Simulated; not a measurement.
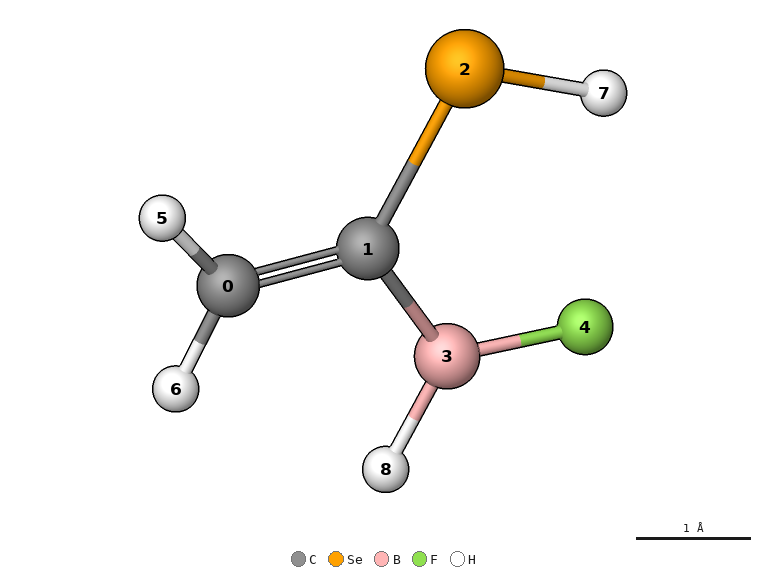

Starting geometry of the run. Atoms are numbered from 0, in the order of the input.

The calculation was set up as follows.

```yaml
crystal:
  periodic: [false, false, false]
  atoms:
    - {symbol: C, position_ang: [0.562702, 0.933270, 0.995072]}
    - {symbol: C, position_ang: [-0.102235, 0.010919, 0.289018]}
    - {symbol: Se, position_ang: [-1.514732, -0.993449, 1.073486]}
    - {symbol: B, position_ang: [0.315326, -0.209378, -1.180471]}
    - {symbol: F, position_ang: [-0.296632, -1.104373, -1.940101]}
    - {symbol: H, position_ang: [0.351170, 1.167919, 2.034063]}
    - {symbol: H, position_ang: [1.364005, 1.491497, 0.521874]}
    - {symbol: H, position_ang: [-1.796815, -1.768244, -0.139060]}
    - {symbol: H, position_ang: [1.205512, 0.425538, -1.670880]}
basis:
  gaussian: {orbitals: def2-SVP}
hamiltonian: {xc: {name: PBE}}
md: {timestep: 1 fs, n_steps: 50, ensemble: nvt_langevin, temperature: 500, initial_velocities: maxwell_boltzmann, friction: 0.01, seed: 42}
```

Command:

```sh
dft run in.yaml --threads 4 --pin off --events-out ev --progress --plain --max-ram 10444MiB
```

What the program printed (its end):

```
mean field -70853.88334756 eV, -2603.8321865358 hartree, gradient 1.6e-5 eV, S^2 0.000000; 1 other end points of the search recorded, 0 dependent functions left out
the calculation of the forces begins
reference -70853.88337939 eV, -2603.8321877054 hartree; 32, 32 occupied and 76, 76 virtual orbitals, 1196 factors
md step    50: t =    50.00 fs  T =   451.1 K  F+E_penalty+E_count = -70853.88334756 eV  E_kin = 0.524762 eV  (30 SCF iters)
Total energy: -70853.88337939 eV, -2603.8321877054 hartree
Atom 0 at     0.495341     1.015306     0.980021 Å, force     0.393967    -0.138562     0.769621 eV/Å
Atom 1 at    -0.147855     0.091595     0.234542 Å, force    -0.558829    -0.242016    -0.583900 eV/Å
Atom 2 at    -1.450466    -1.018799     1.099236 Å, force    -0.240391    -0.346396    -0.534267 eV/Å
Atom 3 at     0.287912    -0.160854    -1.248848 Å, force     0.965936    -0.656309     0.920936 eV/Å
Atom 4 at    -0.289305    -1.104757    -2.020434 Å, force     0.296687     0.831165     0.157271 eV/Å
Atom 5 at     0.309777     1.024891     2.078730 Å, force     0.147561     0.456129    -0.300889 eV/Å
Atom 6 at     1.313759     1.633427     0.570042 Å, force    -0.171469     0.040214     0.004432 eV/Å
Atom 7 at    -1.660619    -1.859465    -0.132016 Å, force    -0.013227     0.179650     0.382297 eV/Å
Atom 8 at     1.441194     0.303438    -1.425001 Å, force    -0.820235    -0.123876    -0.815501 eV/Å
Dipole moment:     0.079538     0.121411     0.051773 e Å
```

Self-consistency was reached.

Time and hardware: the calculation behind this (9 atoms in its input) needed 56 s of wall time on 4 threads of Arm Neoverse V1. The host was shared with other jobs. The program was a development build.
